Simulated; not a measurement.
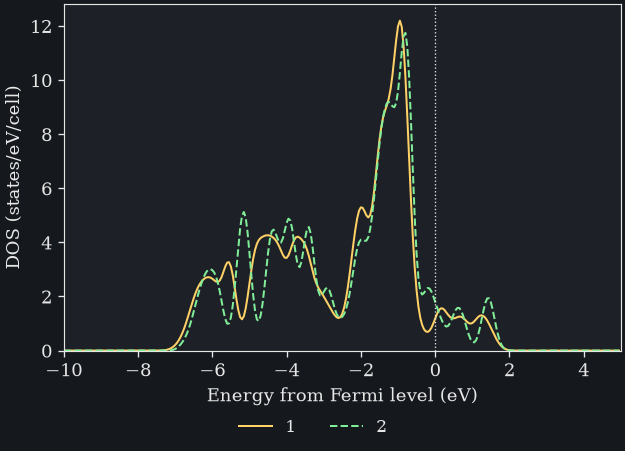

Densities of states of two runs on CuF3, space group Pm-3m, 4 atoms in the cell, each from its own Fermi level, built from the levels of each run's k mesh with Gaussians 0.4 eV wide, which blur the band edges.

Input of the base run:

```
crystal:
  lattice:
    - [3.72298151, 0.0, 0.0]
    - [0.0, 3.72298151, 0.0]
    - [0.0, 0.0, 3.72298151]
  atoms:
    - { symbol: Cu, position: [0.0, 0.0, 0.0] }
    - { symbol: F, position: [0.5, 0.0, 0.0] }
    - { symbol: F, position: [0.0, 0.5, 0.0] }
    - { symbol: F, position: [0.0, 0.0, 0.5] }
kpoints:
  mp_grid: { grid: [5, 5, 5], shift: [0, 0, 0] }
magnetization:
  spin_polarized: true
scf:
  occupations: { method: fermi_dirac }
hamiltonian:
  pseudopotentials: { kind: paw }
  xc: pbe
basis:
  ecutwfc: 420
output:
  forces: true
  stress: true
  eigenvalues: true
```

Run as:
```bash
dft run input.yaml --threads 1 --pin off --max-ram 2560MiB --backend cpu --events-out ev --progress --plain --runs-dir out
```

The second run changes kpoints.mp_grid.grid from [5, 5, 5] to [8, 8, 8].

Question: Which curve is the changed run?

Answer: Curve 1. Both runs have no gap on their mesh. The finer mesh has more levels, so its curve is smoother. The free energy falls by 13.4 meV an atom.

On the base run: The structure was built from a prototype or by substitution, so it need not be a known phase. The run started without moments.

Run times: of two timed runs behind this (inputs of 4 atoms), the shorter needed 4.8 s of wall time and the longer 12 s, on one thread of Arm Neoverse N1. The hosts were shared, so the times are rough. The program was a development build.
